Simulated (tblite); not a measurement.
## Geometry relaxation of C$_{2}$H$_{10}$N$_{2}$Si$_{2}$ (part 1 of 2)

- system: C$_{2}$H$_{10}$N$_{2}$Si$_{2}$
- method: GFN2-xTB geometry optimisation, gas phase (tblite 0.8.0)

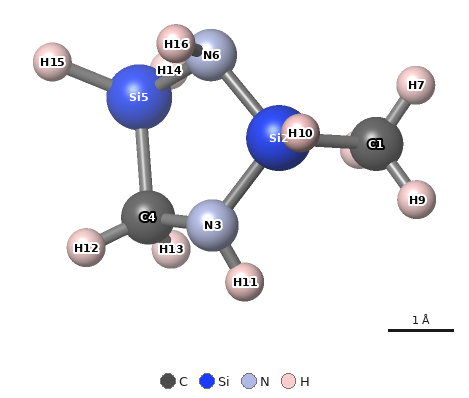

The input geometry (ball-and-stick view, seen at a tilt; atoms are numbered from 1 in the order of the input). Bond lengths as drawn: C–H 1.09 to 1.10 Å, C–N 1.48 Å, C–Si 1.84 to 1.87 Å, H–N 1.01 to 1.03 Å, H–Si 1.48 to 1.49 Å and N–Si 1.70 to 1.72 Å.

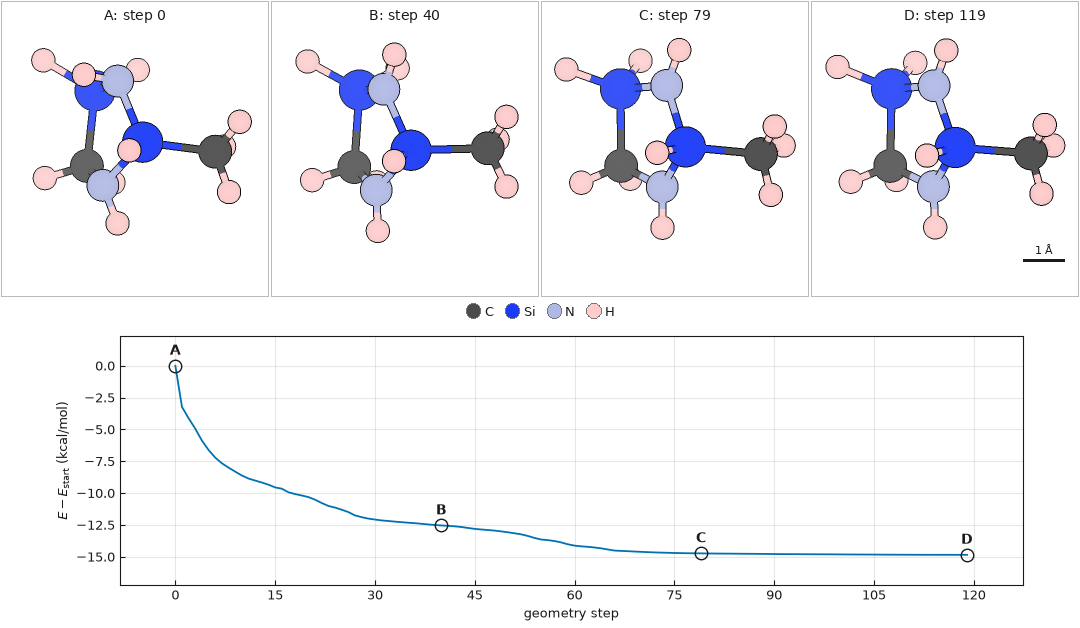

Frames of the relaxation (ball-and-stick view, seen at a tilt) above the curves, on which the letters mark them (steps are counted from 0).

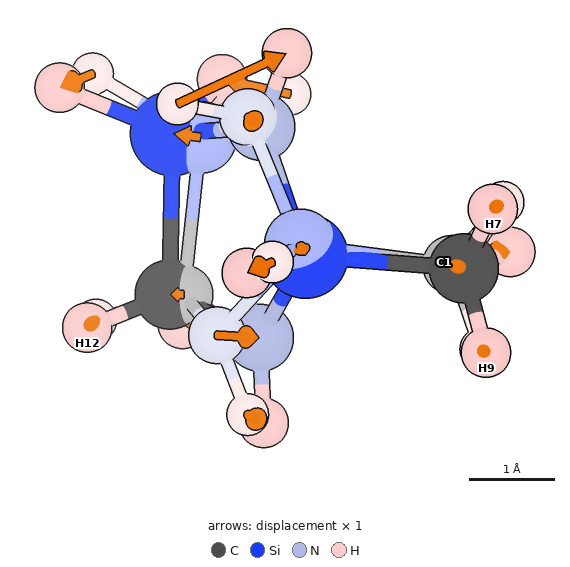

Start (faint) and end (solid) with the displacements as orange arrows, at true length (ball-and-stick view, seen at a tilt). The two geometries are laid on each other by the best rigid fit. Over 119 geometry steps the energy falls by 14.8 kcal/mol. Largest force component: 1.6 eV/Å at the start, 0.008 eV/Å at the end. H16 moves most after the best rigid fit: 1.51 Å. By element the largest moves are H 1.51 Å, N 0.75 Å, C 0.47 Å, Si 0.34 Å. Among the contacts that change: C1–Si2 1.842 → 1.891 Å, Si2–N6 1.702 → 1.741 Å, C4–Si5 1.872 → 1.908 Å, N3–C4 1.475 → 1.449 Å. Among the angles that change: Si2–N6–H16 105.5° → 121.4°, Si5–N6–H16 106.5° → 122.3°, Si2–N6–Si5 105.2° → 116.3°. (Atoms are counted from 1 in the order of the input.)

The input and output of the run follow.

**Input file**
```
{"job": {"kind": "relax", "xc": "GFN2-xTB", "basis": "xTB"}, "charge": 0, "multiplicity": 1}
C      2.061000     0.033400    -0.746600
Si     0.796600     0.668100     0.432400
N     -0.018200    -0.594700     1.248500
C     -1.204800    -1.135200     0.558300
Si    -1.685600     0.256800    -0.598100
N     -0.506500     1.475600    -0.307400
H      2.523600     0.859500    -1.301200
H      1.622500    -0.641000    -1.478400
H      2.854900    -0.511800    -0.229100
H      1.374700     1.557500     1.462400
H      0.596400    -1.329700     1.555300
H     -1.998500    -1.378900     1.287200
H     -0.952300    -2.042600     0.010000
H     -1.565200    -0.153500    -2.027500
H     -3.011200     0.855200    -0.293400
H     -0.895100     2.090100     0.416400
```

The first line tells a small driver script what to run in tblite; the rest is the geometry in Å.

Launched with:
```bash
OMP_NUM_THREADS=1 python <driver script> task.json out
```

**Log**
```
step      E/eV     max force
  0    -509.20465    2.132
  1    -509.34499    0.848
  2    -509.38358    0.536
  3    -509.41908    0.465
  4    -509.45965    0.739
  5    -509.49166    0.675
  6    -509.51735    0.399
  7    -509.53674    0.340
  8    -509.55156    0.420
  9    -509.56515    0.382
 10    -509.57833    0.247
 11    -509.58871    0.243
 12    -509.59556    0.237
 13    -509.60208    0.260
 14    -509.60963    0.237
 15    -509.61880    0.307
 16    -509.62321    0.717
 17    -509.63536    0.189
 18    -509.64146    0.218
 19    -509.64634    0.167
 20    -509.65177    0.291
 21    -509.66073    0.393
 22    -509.67195    0.315
 23    -509.68184    0.483
 24    -509.68744    0.407
 25    -509.69469    0.559
 26    -509.70272    0.265
 27    -509.71411    0.182
 28    -509.72013    0.198
 29    -509.72500    0.162
 30    -509.72815    0.145
 31    -509.73124    0.210
 32    -509.73310    0.278
 33    -509.73532    0.126
 34    -509.73717    0.090
 35    -509.73904    0.093
 36    -509.74058    0.112
 37    -509.74273    0.127
 38    -509.74482    0.106
 39    -509.74680    0.108
 40    -509.74832    0.088
 41    -509.74967    0.111
 42    -509.75126    0.116
 43    -509.75365    0.157
 44    -509.75691    0.169
 45    -509.76002    0.128
 46    -509.76212    0.114
 47    -509.76387    0.104
 48    -509.76592    0.140
 49    -509.76859    0.136
 50    -509.77166    0.153
 51    -509.77503    0.290
 52    -509.77870    0.244
 53    -509.78419    0.327
 54    -509.79099    0.292
 55    -509.79634    0.198
 56    -509.79830    0.176
 57    -509.80140    0.167
 58    -509.80622    0.211
 59    -509.81247    0.239
 60    -509.81697    0.187
 61    -509.81944    0.137
 62    -509.82111    0.101
 63    -509.82331    0.145
 64    -509.82624    0.262
 65    -509.83011    0.269
 66    -509.83379    0.126
 67    -509.83497    0.086
 68    -509.83591    0.125
 69    -509.83712    0.117
 70    -509.83813    0.078
 71    -509.83920    0.074
 72    -509.84008    0.066
 73    -509.84082    0.063
 74    -509.84139    0.045
 75    -509.84205    0.053
 76    -509.84253    0.055
 77    -509.84290    0.054
 78    -509.84316    0.040
 79    -509.84341    0.033
 80    -509.84369    0.039
 81    -509.84394    0.041
 82    -509.84411    0.041
 83    -509.84426    0.026
 84    -509.84443    0.028
 85    -509.84463    0.031
 86    -509.84482    0.031
 87    -509.84499    0.029
 88    -509.84518    0.033
 89    -509.84543    0.043
 90    -509.84571    0.040
 91    -509.84590    0.025
 92    -509.84601    0.024
 93    -509.84610    0.026
 94    -509.84623    0.035
 95    -509.84637    0.037
 96    -509.84649    0.029
 97    -509.84656    0.027
 98    -509.84664    0.032
 99    -509.84675    0.034
100    -509.84693    0.034
101    -509.84711    0.024
102    -509.84723    0.023
103    -509.84730    0.019
104    -509.84738    0.023
105    -509.84750    0.031
106    -509.84768    0.032
107    -509.84783    0.026
108    -509.84792    0.025
109    -509.84798    0.021
110    -509.84805    0.023
111    -509.84813    0.026
112    -509.84820    0.020
113    -509.84824    0.015
114    -509.84826    0.014
115    -509.84828    0.015
116    -509.84830    0.015
117    -509.84832    0.012
118    -509.84833    0.011
119    -509.84835    0.009
```

**Trajectory as extended XYZ (Å, eV, eV/Å), 30 of the 120 frames kept, from step=0 to step=119**
```
16
Properties=species:S:1:pos:R:3:forces:R:3 step=0 energy=-509.20465
C     2.0610    0.0334   -0.7466    1.0380  -0.0510  -1.0500
Si    0.7966    0.6681    0.4324    1.0620   0.4010   1.5210
N    -0.0182   -0.5947    1.2485   -0.3050  -1.0080   0.0450
C    -1.2048   -1.1352    0.5583    0.2720   0.0200   0.6780
Si   -1.6856    0.2568   -0.5981   -1.5530   0.3160  -1.4260
N    -0.5065    1.4756   -0.3074   -1.1120   1.0620   0.3610
H     2.5236    0.8595   -1.3012   -0.0270  -0.3530   0.1420
H     1.6225   -0.6410   -1.4784    0.0470  -0.0050  -0.0370
H     2.8549   -0.5118   -0.2291   -0.1660   0.1760  -0.1080
H     1.3747    1.5575    1.4624   -0.0550  -0.1290  -0.1110
H     0.5964   -1.3297    1.5553   -0.1210  -0.2330   0.4320
H    -1.9985   -1.3789    1.2872    0.3940  -0.0390  -0.1130
H    -0.9523   -2.0426    0.0100   -0.0610  -0.1350   0.0460
H    -1.5652   -0.1535   -2.0275    0.0160   0.1040   0.4510
H    -3.0112    0.8552   -0.2934    0.3010  -0.2390  -0.0930
H    -0.8951    2.0901    0.4164    0.2690   0.1120  -0.7370
16
Properties=species:S:1:pos:R:3:forces:R:3 step=4 energy=-509.45965
C     2.0899    0.0363   -0.7808   -0.1680   0.1480   0.1740
Si    0.8230    0.6734    0.4901   -0.0780  -0.0510  -0.2420
N    -0.0060   -0.6392    1.2460    0.1520  -0.0380  -0.1050
C    -1.1990   -1.1223    0.5561   -0.0050  -0.0930  -0.0280
Si   -1.7534    0.2772   -0.6562    0.4310  -0.1530   0.5800
N    -0.5465    1.4702   -0.2783    0.1030  -0.0300   0.4190
H     2.5505    0.8540   -1.3200    0.0880  -0.0670  -0.0980
H     1.6274   -0.6454   -1.4923    0.0840   0.1060   0.0230
H     2.8626   -0.5053   -0.2417    0.0570   0.0210  -0.1290
H     1.3900    1.5718    1.4882    0.0410   0.0110   0.0880
H     0.5812   -1.3760    1.6127   -0.2880  -0.0690   0.1300
H    -1.9679   -1.3859    1.2925    0.0590   0.0670   0.0230
H    -0.9658   -2.0481    0.0179   -0.0780   0.0190  -0.0850
H    -1.5632   -0.1527   -2.0231   -0.0080  -0.0560  -0.3170
H    -3.0301    0.8442   -0.3000   -0.4330   0.0430  -0.0270
H    -0.9002    2.1568    0.3772    0.0430   0.1410  -0.4060
16
Properties=species:S:1:pos:R:3:forces:R:3 step=8 energy=-509.55156
C     2.0944    0.0605   -0.7844    0.1150  -0.0050  -0.0360
Si    0.8374    0.6690    0.5120    0.0780  -0.0250   0.0930
N     0.0279   -0.6794    1.2184   -0.0380  -0.0340  -0.0720
C    -1.1874   -1.1309    0.5539   -0.0190  -0.0740   0.0280
Si   -1.7581    0.2719   -0.6250   -0.1220   0.0150  -0.0640
N    -0.5582    1.4452   -0.1999   -0.0380  -0.0060  -0.0860
H     2.5857    0.8425   -1.3523   -0.0780   0.1080   0.0340
H     1.6432   -0.6258   -1.4980   -0.0850   0.0810   0.0350
H     2.8781   -0.4942   -0.2742    0.0260   0.0070   0.0340
H     1.4067    1.5767    1.5199   -0.0450  -0.1500  -0.0680
H     0.5179   -1.4271    1.6864   -0.0280   0.0940   0.0180
H    -1.9381   -1.3803    1.3082   -0.0650   0.0070   0.0810
H    -0.9921   -2.0550    0.0028   -0.0270  -0.0660  -0.0990
H    -1.5687   -0.1498   -2.0417   -0.0870   0.1500   0.3820
H    -3.0968    0.8270   -0.3198    0.2690  -0.2070  -0.1160
H    -0.8992    2.2588    0.2822    0.1420   0.1070  -0.1630
16
Properties=species:S:1:pos:R:3:forces:R:3 step=12 energy=-509.59556
C     2.1113    0.0779   -0.7850   -0.0440   0.0030   0.0100
Si    0.8481    0.6562    0.5234   -0.0850  -0.0520  -0.0490
N     0.0392   -0.7103    1.1847   -0.0230  -0.0600   0.0250
C    -1.1904   -1.1528    0.5554   -0.0710   0.0430  -0.0370
Si   -1.7596    0.2669   -0.5919    0.0610   0.0380   0.0600
N    -0.5639    1.4317   -0.1632    0.0560   0.0180  -0.0530
H     2.5881    0.8621   -1.3616   -0.0420   0.1180   0.0860
H     1.6344   -0.5945   -1.4926   -0.0360  -0.0080  -0.0250
H     2.8961   -0.4862   -0.2881    0.0400   0.0230  -0.0070
H     1.4098    1.5489    1.5306    0.0370  -0.0110   0.1020
H     0.4746   -1.4323    1.7329    0.1300   0.0500   0.0370
H    -1.9325   -1.3769    1.3306    0.0310  -0.1060  -0.0530
H    -1.0174   -2.0700   -0.0243   -0.0920   0.0130   0.1120
H    -1.5897   -0.1204   -1.9884    0.0320  -0.0530  -0.1740
H    -3.0973    0.7774   -0.3519   -0.1800   0.0350   0.1030
H    -0.8584    2.3309    0.1779    0.1860  -0.0500  -0.1380
16
Properties=species:S:1:pos:R:3:forces:R:3 step=16 energy=-509.62321
C     2.1188    0.0983   -0.7848   -0.0450   0.0440   0.0620
Si    0.8454    0.6266    0.5384    0.2560   0.1040   0.1870
N     0.0468   -0.7609    1.1568    0.1470   0.0150   0.1150
C    -1.2102   -1.1652    0.5543    0.1690  -0.0590   0.1970
Si   -1.7691    0.2796   -0.5638   -0.2090  -0.0640  -0.2230
N    -0.5501    1.4164   -0.1511   -0.1180   0.5570   0.1210
H     2.5700    0.9247   -1.3350   -0.1230  -0.1400   0.1130
H     1.6159   -0.5594   -1.4961    0.2020   0.1000   0.0130
H     2.9255   -0.4648   -0.3104   -0.1300   0.0910  -0.1460
H     1.4219    1.5047    1.5743   -0.1000  -0.1500  -0.0820
H     0.4730   -1.4208    1.7955   -0.1870   0.1040  -0.2420
H    -1.9235   -1.4121    1.3424   -0.1610   0.0770   0.0880
H    -1.0796   -2.0878   -0.0196    0.0320  -0.0360  -0.1230
H    -1.6032   -0.1027   -1.9760   -0.0120  -0.0230  -0.0060
H    -3.1468    0.7289   -0.3481    0.0950   0.0420   0.1270
H    -0.7424    2.4034    0.0117    0.1860  -0.6630  -0.2010
16
Properties=species:S:1:pos:R:3:forces:R:3 step=21 energy=-509.66073
C     2.1090    0.1187   -0.7695    0.0640   0.0060  -0.0670
Si    0.8538    0.6219    0.5599   -0.1370  -0.1340  -0.0560
N     0.0473   -0.7655    1.1526   -0.1110  -0.1160   0.0860
C    -1.2152   -1.1731    0.5705   -0.1040   0.0710  -0.1050
Si   -1.7840    0.2722   -0.5690    0.1410  -0.0650   0.1690
N    -0.5402    1.3898   -0.1543   -0.0600   0.2470   0.0860
H     2.5308    0.9632   -1.2949    0.0720   0.1520  -0.0690
H     1.6374   -0.5228   -1.5057   -0.0620  -0.0250  -0.0790
H     2.9310   -0.4412   -0.3417    0.1050  -0.0310   0.0920
H     1.4176    1.4578    1.6086    0.0340   0.0960   0.1420
H     0.4639   -1.4156    1.7971   -0.0560  -0.0740  -0.0500
H    -1.9433   -1.4125    1.3603    0.1160   0.1130  -0.0910
H    -1.1039   -2.0930   -0.0261    0.0680   0.1010   0.1140
H    -1.6168   -0.1016   -1.9769   -0.0650  -0.0600  -0.0950
H    -3.1513    0.7167   -0.3036    0.0390   0.0800   0.0710
H    -0.6437    2.3939   -0.1186   -0.0450  -0.3610  -0.1480
16
Properties=species:S:1:pos:R:3:forces:R:3 step=25 energy=-509.69469
C     2.1156    0.1493   -0.7689    0.0650   0.0320  -0.0200
Si    0.8488    0.5958    0.5925    0.2480  -0.0060  -0.0100
N     0.0230   -0.7823    1.1692    0.1280   0.0320   0.0870
C    -1.2355   -1.1650    0.5709    0.1460  -0.0600   0.0950
Si   -1.7899    0.2511   -0.5660   -0.0440   0.2070  -0.1520
N    -0.5422    1.3480   -0.1365    0.0660   0.5540   0.0330
H     2.5019    1.0384   -1.2636    0.0570  -0.0820   0.0700
H     1.6659   -0.4758   -1.5406   -0.0560   0.0840   0.0950
H     2.9580   -0.4118   -0.3679   -0.0210   0.1400   0.0100
H     1.4140    1.4178    1.6852   -0.1430  -0.1330  -0.2110
H     0.4278   -1.4593    1.7919   -0.0150  -0.0610  -0.0210
H    -1.9489   -1.3723    1.3703   -0.1660  -0.0910  -0.0350
H    -1.1095   -2.0793   -0.0143   -0.0690  -0.1840   0.0350
H    -1.6573   -0.1173   -1.9906   -0.1320  -0.0260   0.0970
H    -3.1299    0.7279   -0.2206    0.0110   0.0610  -0.0410
H    -0.5494    2.3438   -0.3224   -0.0760  -0.4650  -0.0300
16
Properties=species:S:1:pos:R:3:forces:R:3 step=29 energy=-509.72500
C     2.1308    0.1711   -0.7708   -0.0160   0.0530   0.0480
Si    0.8669    0.5725    0.5946   -0.1180   0.0280  -0.0230
N     0.0199   -0.7881    1.1881   -0.0050  -0.0650  -0.0180
C    -1.2348   -1.1674    0.5758   -0.0400  -0.0150  -0.0140
Si   -1.7800    0.2655   -0.5609   -0.0590  -0.0770   0.0640
N    -0.5257    1.3500   -0.1181   -0.0770   0.0960  -0.0710
H     2.5018    1.0772   -1.2406    0.0690  -0.0480  -0.0070
H     1.6639   -0.4373   -1.5433    0.0730   0.0220   0.0240
H     2.9790   -0.3773   -0.3729    0.0300   0.0220  -0.0540
H     1.3908    1.3787    1.6947    0.0310   0.0390   0.0140
H     0.4127   -1.4929    1.7873    0.0780   0.0050   0.0030
H    -1.9732   -1.3639    1.3611   -0.0080  -0.0310  -0.0450
H    -1.1227   -2.0980    0.0045   -0.0200   0.0000   0.0440
H    -1.7076   -0.1288   -1.9798   -0.0710   0.0060   0.0400
H    -3.1134    0.7457   -0.1890    0.0330   0.0820  -0.0530
H    -0.5158    2.3021   -0.4423    0.1010  -0.1170   0.0470
16
Properties=species:S:1:pos:R:3:forces:R:3 step=33 energy=-509.73532
C     2.1352    0.1966   -0.7592    0.0440  -0.0040  -0.0090
Si    0.8545    0.5609    0.6002    0.0320  -0.0080   0.0470
N     0.0078   -0.7984    1.1985    0.0000  -0.0100  -0.0320
C    -1.2473   -1.1725    0.5814    0.0100  -0.0690   0.0450
Si   -1.7882    0.2586   -0.5529   -0.0230   0.0020   0.0090
N    -0.5234    1.3407   -0.1334    0.0170  -0.0350  -0.0030
H     2.4971    1.1140   -1.2102    0.0470   0.0400  -0.0330
H     1.6824   -0.4005   -1.5471    0.0260   0.0010  -0.0170
H     2.9991   -0.3456   -0.3900    0.0110  -0.0080   0.0560
H     1.3800    1.3480    1.7161    0.0020   0.0480  -0.0120
H     0.4257   -1.5092    1.7760   -0.0230   0.0120  -0.0360
H    -1.9989   -1.3639    1.3529    0.0010  -0.0120   0.0780
H    -1.1382   -2.1093    0.0253   -0.0020  -0.0420  -0.0660
H    -1.7572   -0.1382   -1.9692   -0.0550  -0.0190  -0.0040
H    -3.0939    0.7760   -0.1554   -0.0820   0.0910  -0.0290
H    -0.4424    2.2519   -0.5445   -0.0020   0.0130   0.0040
16
Properties=species:S:1:pos:R:3:forces:R:3 step=37 energy=-509.74273
C     2.1490    0.2063   -0.7572    0.0160  -0.0040  -0.0020
Si    0.8546    0.5612    0.6026    0.0460  -0.0260  -0.0570
N     0.0125   -0.8106    1.1880   -0.0020   0.0320  -0.0630
C    -1.2505   -1.1872    0.5850   -0.0320   0.0730  -0.0380
Si   -1.8017    0.2569   -0.5415   -0.0370   0.0190   0.0080
N    -0.5295    1.3368   -0.1285    0.0280  -0.1230   0.0120
H     2.5261    1.1147   -1.2206   -0.0350   0.0030   0.0680
H     1.6984   -0.3937   -1.5455    0.0310   0.0020   0.0070
H     3.0084   -0.3401   -0.3804   -0.0170   0.0010   0.0510
H     1.3799    1.3647    1.7104   -0.0270  -0.0050  -0.0270
H     0.4257   -1.5177    1.7723    0.0110   0.0090  -0.0220
H    -1.9982   -1.3729    1.3651    0.0740  -0.0430   0.0120
H    -1.1440   -2.1229    0.0193   -0.0400   0.0630   0.0290
H    -1.7907   -0.1445   -1.9592   -0.0260  -0.0180   0.0230
H    -3.1075    0.8139   -0.1742    0.0390   0.0010   0.0070
H    -0.4401    2.2438   -0.5470   -0.0280   0.0170  -0.0070
16
Properties=species:S:1:pos:R:3:forces:R:3 step=41 energy=-509.74967
C     2.1655    0.2178   -0.7511    0.0040  -0.0240   0.0240
Si    0.8616    0.5510    0.5961   -0.0550   0.0170   0.0020
N     0.0078   -0.8126    1.1745    0.0330  -0.0370   0.0040
C    -1.2643   -1.1861    0.5874    0.0400  -0.0020   0.0390
Si   -1.8220    0.2569   -0.5337    0.0150  -0.0090   0.0050
N    -0.5233    1.3096   -0.1400   -0.0070   0.0580  -0.0940
H     2.5330    1.1379   -1.1960    0.0240  -0.0070   0.0410
H     1.7273   -0.3774   -1.5489    0.0450  -0.0120  -0.0150
H     3.0189   -0.3260   -0.3600    0.0390   0.0080  -0.0030
H     1.3668    1.3654    1.7066   -0.0140  -0.0190  -0.0270
H     0.4343   -1.5224    1.7448   -0.0200  -0.0550   0.0060
H    -1.9926   -1.3870    1.3805    0.0180   0.0230   0.0200
H    -1.1603   -2.1214    0.0235   -0.0410   0.0320  -0.0420
H    -1.8420   -0.1615   -1.9463   -0.0200  -0.0150   0.0130
H    -3.1018    0.8627   -0.1640   -0.0110  -0.0110   0.0410
H    -0.4165    2.2019   -0.5848   -0.0500   0.0550  -0.0130
16
Properties=species:S:1:pos:R:3:forces:R:3 step=45 energy=-509.76002
C     2.1967    0.2255   -0.7328    0.0140   0.0250  -0.0040
Si    0.8559    0.5407    0.5790   -0.0300   0.0290  -0.1010
N     0.0238   -0.8394    1.1415   -0.0100  -0.0130  -0.0170
C    -1.2716   -1.1816    0.6012   -0.1050  -0.0330  -0.0650
Si   -1.8520    0.2565   -0.5119    0.0320   0.1070  -0.0260
N    -0.5207    1.2932   -0.1847    0.0240  -0.0210  -0.0420
H     2.5606    1.1620   -1.1435    0.0390   0.0120  -0.0110
H     1.7961   -0.3595   -1.5572    0.0450  -0.0140   0.0080
H     3.0512   -0.3042   -0.3265    0.0160  -0.0260   0.0170
H     1.3416    1.3645    1.6861    0.0020   0.0400   0.0560
H     0.4303   -1.5554    1.7157    0.0880  -0.0320   0.0360
H    -1.9626   -1.4010    1.4189   -0.0940   0.0750   0.0450
H    -1.2100   -2.1003    0.0074    0.0260  -0.0830  -0.0250
H    -1.9298   -0.1922   -1.9148   -0.0060  -0.0080   0.0300
H    -3.1024    0.9227   -0.1417   -0.0080  -0.0580   0.0800
H    -0.4146    2.1774   -0.6482   -0.0310  -0.0020   0.0190
```

Run time: the GFN2-xTB geometry optimisation behind this (16 atoms in its input) needed 0.91 s (wall time) on one thread of Arm Neoverse V1, with a peak memory of 0.24 GiB. The host was shared, so the time is rough.
